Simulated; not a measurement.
**C2H6O2Si (SMILES COC1O[SiH2]1): density, localisation and related maps**

```
atom    x (Å)    y (Å)    z (Å)
   C  -1.0487   0.6105   1.4188
   O   0.2268   0.2069   0.9545
   C   0.3496   0.2924  -0.4033
   O  -0.3821  -0.7410  -1.1508
  Si   1.2574  -0.9748  -1.3286
   H  -1.8310  -0.0532   1.0402
   H  -1.0224   0.5618   2.5066
   H  -1.2677   1.6394   1.1073
   H   0.1112   1.2832  -0.8016
   H   1.8190  -0.7408  -2.6780
   H   1.8532  -2.1413  -0.6444
```

Geometry: PBE0-D4/def2-TZVP.

These are results of RKS PBE0-D4/def2-TZVPP, not measurements.

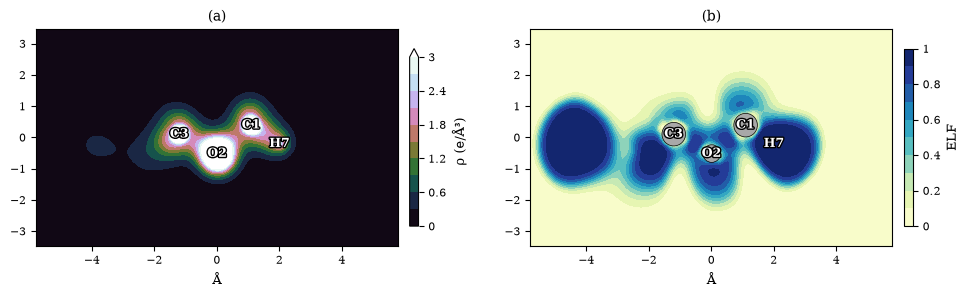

Figure 1. (a) total electron density; (b) electron localisation function on the plane of atoms O2, C1 and H7. Grey discs cover the atomic cores in the ELF map.

Q: What does the map show?

A: Atoms in the plane: C, O and H. C–O (1.37 Å): the density is about 2.3 e/Å³ at the midpoint, with its minimum of 2 e/Å³ about 0.5 Å from C; the ELF peaks at about 0.90 between the atoms: a polar covalent bond. C–H (1.09 Å): ρ at the midpoint is about 2.1 e/Å³; the ELF climbs to about 1 towards the hydrogen, as it does in any bond to H; an ordinary covalent bond to hydrogen. C–O (1.42 Å): ρ at the midpoint is about 2 e/Å³, with its minimum of 1.7 e/Å³ about 0.5 Å from C; the ELF peaks at about 0.85 between the atoms (a shared but strongly polarised pair). The ELF also peaks beside O2, away from the bonds: lone-pair regions.

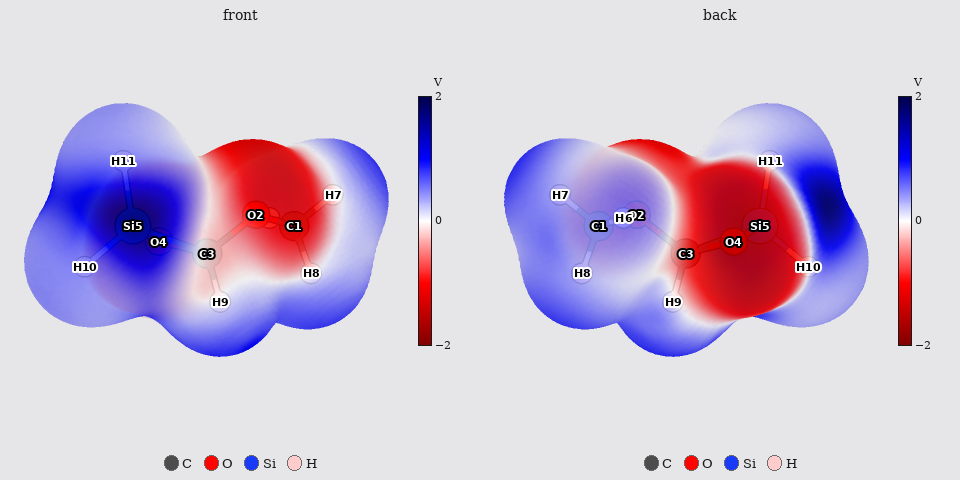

Figure 2. The molecular electrostatic potential painted on the density surface at 0.002 e/bohr³, seen from the front and from behind; the colour scale runs from red (negative) to blue (positive).

Q: Which sites attract a positive test charge, and which a negative one?

A: A positive charge is drawn to the negative regions and a negative charge to the positive ones. The most negative region (about −1.5 V, or −35 kcal/mol for a unit charge) lies over O4, the most positive (about +1.8 V, or +42 kcal/mol for a unit charge) over Si5. O4 is a likely acceptor of a hydrogen bond.

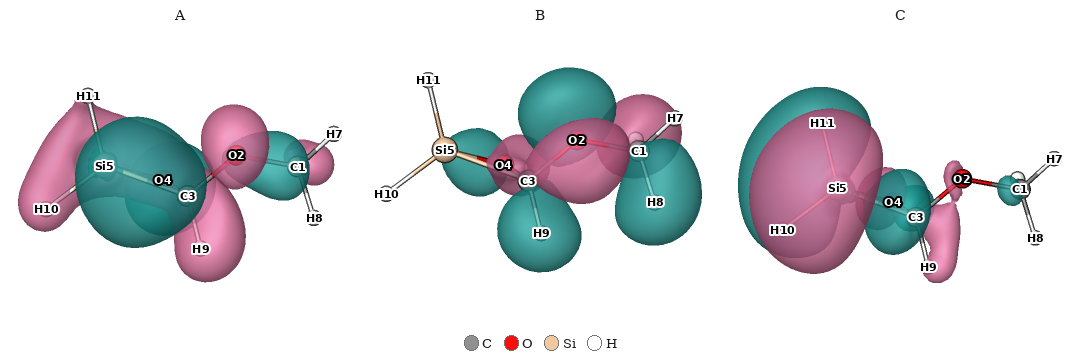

Figure 3. Three frontier orbitals at ±0.08 Å⁻³ᐟ² (teal and pink are the two phases), in no order.

Q: Order the three orbitals by energy and name them.

A: B is the HOMO−1 (−8.07 eV). It lies mainly on O2 (about 55 %), C1 (about 10 %), C3 (about 5 %) and O4 (about 5 %). A is the HOMO (−7.41 eV). By Hirshfeld shares it lies mainly on C3 (about 30 %), O4 (about 25 %), Si5 (about 25 %) and O2 (about 10 %). C is the LUMO (−0.55 eV). By Hirshfeld shares it lies mainly on Si5 (about 65 %), C3 (about 10 %), O4 (about 10 %), H10 (about 5 %) and H11 (about 5 %).

Q: What is the HOMO–LUMO gap?

A: 6.86 eV between the orbital energies.

Run time: the PBE0-D4/def2-TZVPP single point behind this (11 atoms in its input) took 2.2 s of wall time on 4 threads of Arm Neoverse V2. Launch command: `dft run in.yaml --threads 4 --pin off --events-out ev --progress --plain --max-ram 10444MiB`. The host was shared with other jobs. The program was a development build.
